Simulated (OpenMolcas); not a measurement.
**CClF$_{2}$: geometry relaxation (part 1 of 5)**

CClF$_{2}$, multiplicity 2, SMILES F[C](F)Cl, computed with CASSCF/ANO-XS-VDZ (OpenMolcas 26.06).

The geometry comes from this level: PBE0-D4/def2-TZVP.

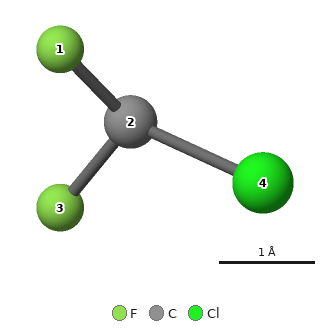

Figure 1. The structure as given in the input (ball-and-stick view, seen at an oblique angle; atoms are numbered from 1 in the order of the input).

### The input
```
* CClF2 CASSCF
&gateway
coord
4
angstrom
F        0.026200       0.169300       1.294600
C       -0.230600      -0.190200       0.056400
F        0.573000      -1.160700      -0.318600
Cl      -0.313000       1.121200      -1.052700
basis
ANO-XS-VDZ
group
NoSym
>>> COPY $CurrDir/step2.RasOrb $Project.RasOrb
>>> EXPORT MOLCAS_MAXITER=40
>>> Do While
&seward
&rasscf
fileorb
$Project.RasOrb
spin
2
nactel
3 0 0
inactive
19
ras2
3
orblisting
Nothing
orbappear
Compact
&slapaf
>>> EndDo
```

Hardware: 1 thread of Arm Neoverse V2, 24 GiB of memory available, shared host.

Command:
```bash
export MOLCAS_MEM=1860
pymolcas step6.inp > step6.log
```

### What the program printed
```
--- Start Module: gateway ---

                                              &GATEWAY

                       available to each process: 1.9 GB of memory, 1 thread

++    Symmetry information:
      ---------------------

                    Character Table for C1

                             E
                    a        1  x, y, xy, Rz, z, xz, Ry, yz, Rx, I
--

++    Basis set information:
      ----------------------

      Basis set label: F.ANO-XS...3S2P.

      Electronic valence basis set:
      ------------------
      Associated Effective Charge   9.000000 au
      Associated Actual Charge      9.000000 au
      Nuclear Model: Finite nucleus - Gaussian distribution
        Gaussian exponent, Xi/bohr**(-2):  5.35469E+08

      Shell  nPrim  nBasis  Cartesian Spherical Contaminant
         s       8       3        X
         p       4       2        X

      Basis set label: C.ANO-XS...3S2P.

      Electronic valence basis set:
      ------------------
      Associated Effective Charge   6.000000 au
      Associated Actual Charge      6.000000 au
      Nuclear Model: Finite nucleus - Gaussian distribution
        Gaussian exponent, Xi/bohr**(-2):  6.80775E+08

      Shell  nPrim  nBasis  Cartesian Spherical Contaminant
         s       8       3        X
         p       4       2        X

      Basis set label: F.ANO-XS...3S2P.

      Electronic valence basis set:
      ------------------
      Associated Effective Charge   9.000000 au
      Associated Actual Charge      9.000000 au
      Nuclear Model: Finite nucleus - Gaussian distribution
        Gaussian exponent, Xi/bohr**(-2):  5.35469E+08

      Shell  nPrim  nBasis  Cartesian Spherical Contaminant
         s       8       3        X
         p       4       2        X

      Basis set label: CL.ANO-XS...4S3P.

      Electronic valence basis set:
      ------------------
      Associated Effective Charge  17.000000 au
      Associated Actual Charge     17.000000 au
      Nuclear Model: Finite nucleus - Gaussian distribution
        Gaussian exponent, Xi/bohr**(-2):  3.84638E+08

      Shell  nPrim  nBasis  Cartesian Spherical Contaminant
         s      11       4        X
         p       7       3        X
--

++    Molecular structure info:
      -------------------------

                    ************************************************
                    **** Cartesian Coordinates / bohr, angstrom ****
                    ************************************************

     Center  Label                x              y              z                     x              y              z
        1      F1               0.049511       0.319931       2.446439              0.026200       0.169300       1.294600
        2      C2              -0.435771      -0.359426       0.106581             -0.230600      -0.190200       0.056400
        3      F3               1.082813      -2.193405      -0.602067              0.573000      -1.160700      -0.318600
        4      CL4             -0.591484       2.118761      -1.989315             -0.313000       1.121200      -1.052700

                    ***************************************
                    *    InterNuclear Distances / bohr    *
                    ***************************************

               1 F1            2 C2            3 F3            4 CL4
    1 F1       0.000000
    2 C2       2.484344        0.000000
    3 F3       4.083866        2.484302        0.000000
    4 CL4      4.829346        3.249374        4.829338        0.000000

                    *******************************************
                    *    InterNuclear Distances / angstrom    *
                    *******************************************

               1 F1            2 C2            3 F3            4 CL4
    1 F1       0.000000
    2 C2       1.314658        0.000000
    3 F3       2.161089        1.314636        0.000000
    4 CL4      2.555580        1.719495        2.555576        0.000000

                    **************************************
                    *    Valence Bond Angles / degree    *
                    **************************************
                          Atom centers                 Phi
                      1 F1       2 C2       3 F3       110.56
--

            Nuclear Potential Energy            158.06008747 au

--- Stop Module: gateway /rc=_RC_ALL_IS_WELL_ ---

>>> COPY step2.RasOrb step6.RasOrb

>>> EXPORT MOLCAS_MAXITER = 40

--- Start Module: seward ---

                                              &SEWARD

                       available to each process: 1.9 GB of memory, 1 thread

               SEWARD will generate:
                  Multipole Moment integrals up to order  2
                  Kinetic Energy integrals
                  Nuclear Attraction integrals (finite nuclei - Gaussian type)
                  One-Electron Hamiltonian integrals
                  Velocity integrals
                  Orbital angular momentum around ( -0.0518   0.4023  -0.3913 )
                  Velocity quadrupole around ( -0.0518   0.4023  -0.3913 )
                  Two-Electron Repulsion integrals

                   Integrals are discarded if absolute value <: 1.00E-14
                   Integral cutoff threshold is set to       <: 1.00E-16

            Nuclear Potential Energy            158.06008747 au

      Basis set specifications :
      Symmetry species         a
      Basis functions           40

--- Stop Module: seward /rc=_RC_ALL_IS_WELL_ ---

--- Start Module: rasscf ---

                                              &RASSCF

                       available to each process: 1.9 GB of memory, 1 thread

      Header of the ONEINT file:
      --------------------------

      OrdInt status: non-squared

      Cartesian coordinates in angstrom:
      -----------------------------------------------------
      No.  Label        X            Y            Z
      -----------------------------------------------------
       1   F1         0.02620000   0.16930000   1.29460000
       2   C2        -0.23060000  -0.19020000   0.05640000
       3   F3         0.57300000  -1.16070000  -0.31860000
       4   CL4       -0.31300000   1.12120000  -1.05270000
      -----------------------------------------------------
      Nuclear repulsion energy =  158.06008747

++    Wave function specifications:
      -----------------------------

      Number of closed shell electrons          38
      Number of electrons in active shells       3
      Max number of holes in RAS1 space          0
      Max nr of electrons in RAS3 space          0
      Number of inactive orbitals               19
      Number of active orbitals                  3
      Number of secondary orbitals              18
      Spin quantum number                      0.5
      State symmetry                             1
--

++    Orbital specifications:
      -----------------------

      Symmetry species                           1
                                                 a
      Frozen orbitals                            0
      Inactive orbitals                         19
      Active orbitals                            3
      RAS1 orbitals                              0
      RAS2 orbitals                              3
      RAS3 orbitals                              0
      Secondary orbitals                        18
      Deleted orbitals                           0
      Number of basis functions                 40
--

++    CI expansion specifications:
      ----------------------------

      Number of CSFs                             8
      Number of determinants                     9
      Number of root(s) required                 1
      Root chosen for geometry opt.              1
      CI root used                               1

      highest root included in the CI            1
      max. size of the explicit Hamiltonian      8
--

++    Optimization specifications:
      ----------------------------

      RASSCF algorithm: Conventional
      Maximum number of macro iterations       200
      Maximum number of SX iterations          100
      Threshold for RASSCF energy            1.000E-08
      Threshold for max MO rotation          1.000E-01
      Threshold for max BLB element          1.000E-04
      Level shift parameter                  5.000E-01
      Make Quasi-Newton update
--

      The MO-coefficients are taken from the file:
      step6.RasOrb
      Title: RASSCF average (pseudo-natural) orbitals

      Total molecular charge    0.00

      ************************************************************************************************************************
      *                                            Wave function control section                                             *
      ************************************************************************************************************************

                                         RASSCF iterations: Energy and convergence statistics
                                         ----------------------------------------------------

          iter iter root      energy       change     param      element    value   shift minimum  type update hh:mm:ss
 Nr of preliminary CI iterations:   1
        1   1   61    1  -695.68760940    0.00E+00  -8.80E-02   18  22 1  4.42E-02*  0.16   0.00    SX    NO    0:00:00
        2   1   23    1  -695.69463749   -7.03E-03* -6.75E-02   18  21 1  1.09E-02*  0.14   0.00    SX    NO    0:00:00
        3   1   25    1  -695.69573165   -1.09E-03* -5.02E-02   13  28 1  4.68E-03*  0.15   0.00    SX    NO    0:00:00
        4   1   26    1  -695.69621866   -4.87E-04* -5.84E-02   12  22 1 -1.34E-03*  0.15   0.00    SX    NO    0:00:00
        5   1   25    1  -695.69671715   -4.98E-04* -6.66E-02   21  30 1  2.13E-03*  0.15   2.50    LS   YES    0:00:00
        6   1   24    1  -695.69736832   -6.51E-04* -7.36E-02   18  21 1 -3.02E-03*  0.15   2.50    LS   YES    0:00:00
        7   1   24    1  -695.69808429   -7.16E-04* -2.43E-01*  18  21 1 -4.54E-03*  0.15   2.50    QN   YES    0:00:00
        8   1   24    1  -695.69916922   -1.08E-03* -4.56E-02   18  21 1 -7.38E-03*  0.14   0.79    QN   YES    0:00:00
        9   1   22    1  -695.69990982   -7.41E-04* -1.32E-01*  18  21 1 -5.25E-03*  0.14   2.50    QN   YES    0:00:00
       10   1   25    1  -695.70208261   -2.17E-03* -1.88E-01*  20  30 1  4.84E-03*  0.13   2.17    QN   YES    0:00:00
       11   1   25    1  -695.70433840   -2.26E-03* -5.48E-02   20  30 1  8.33E-03*  0.13   1.07    QN   YES    0:00:00
       12   1   29    1  -695.70524833   -9.10E-04* -1.69E-01*  20  30 1  8.42E-03*  0.13   2.50    QN   YES    0:00:00
       13   1   19    1  -695.70817645   -2.93E-03*  1.30E-01*  13  28 1 -7.72E-03*  0.13   1.55    QN   YES    0:00:00
       14   1   19    1  -695.71036791   -2.19E-03*  7.22E-02   13  28 1 -8.28E-03*  0.13   1.56    QN   YES    0:00:00
       15   1   18    1  -695.71200886   -1.64E-03* -5.93E-02   18  22 1  6.53E-03*  0.13   1.74    QN   YES    0:00:00
       16   1   16    1  -695.71283914   -8.30E-04*  6.39E-02   21  30 1  3.10E-03*  0.13   1.13    QN   YES    0:00:00
       17   1   15    1  -695.71291888   -7.97E-05*  2.43E-02   20  30 1 -2.70E-03*  0.13   0.58    LS   YES    0:00:00
       18   1   15    1  -695.71300568   -8.68E-05* -1.47E-02   18  22 1  1.75E-03*  0.13   1.10    QN   YES    0:00:00
       19   1   14    1  -695.71308601   -8.03E-05* -1.02E-02   13  28 1  1.03E-03*  0.13   1.43    QN   YES    0:00:00
       20   1   13    1  -695.71310502   -1.90E-05* -2.56E-03   20  30 1  3.78E-04*  0.13   1.17    QN   YES    0:00:00
       21   1   12    1  -695.71310650   -1.48E-06* -8.67E-04   20  30 1  1.55E-04*  0.13   1.23    QN   YES    0:00:00
       22   1   10    1  -695.71310668   -1.87E-07* -3.26E-04   13  28 1 -4.69E-05   0.13   1.18    QN   YES    0:00:00
       23   1    9    1  -695.71310671   -3.02E-08* -1.84E-04   11  22 1  1.95E-05   0.13   1.40    QN   YES    0:00:00
       24   1    8    1  -695.71310672   -8.58E-09  -8.20E-05   20  29 1 -1.25E-05   0.13   1.32    QN   YES    0:00:00
      Convergence after 24 iterations
       25   1    8    1  -695.71310673   -1.62E-09  -8.20E-05   13  28 1  4.49E-06   0.13   1.32    QN   YES    0:00:00

      ************************************************************************************************************************
                                                      Wave function printout:
                       occupation of active orbitals, and spin coupling of open shells (u,d: Spin up or down)
      ************************************************************************************************************************

      Note: transformation to natural orbitals
      has been made, which may change the order of the CSFs.

      printout of CI-coefficients larger than  0.05 for root  1
      energy=    -695.713107
      conf/sym  111     Coeff  Weight
             1  2u0   0.99240 0.98486
             8  0u2   0.11190 0.01252

      Natural orbitals and occupation numbers for root  1
      sym 1:   1.971513   0.999661   0.028827

      ************************************************************************************************************************
      *                                                    Final results                                                     *
      ************************************************************************************************************************

++    Final optimization conditions:
      ------------------------------

      Average CI energy                            -695.71310673
      RASSCF energy for state  1                   -695.71310673
      Super-CI energy                                -0.00000000
      RASSCF energy change                           -0.00000000
      Max change in MO coefficients              -1.007E-04
      Max non-diagonal density matrix element    -8.200E-05
      Maximum BLB matrix element                  4.487E-06
      (orbital pair  13,  28 in symmetry   1)
      Norm of electronic gradient            1.561E-05
--

      Final state energy(ies):
      ------------------------

::    RASSCF root number  1 Total energy:   -695.71310673
      Von Neumann Entropy (Root   1) =  0.60864

      Mulliken population analysis for root number:  1
      -----------------------------------------------

++    Molecular charges:
      ------------------

      Mulliken charges per centre
      ---------------------------
```

Timing: the OpenMolcas run behind this (4 atoms in its input) took 15 s (wall time) on one thread of Arm Neoverse V2. The machine was shared, so the time is rough.
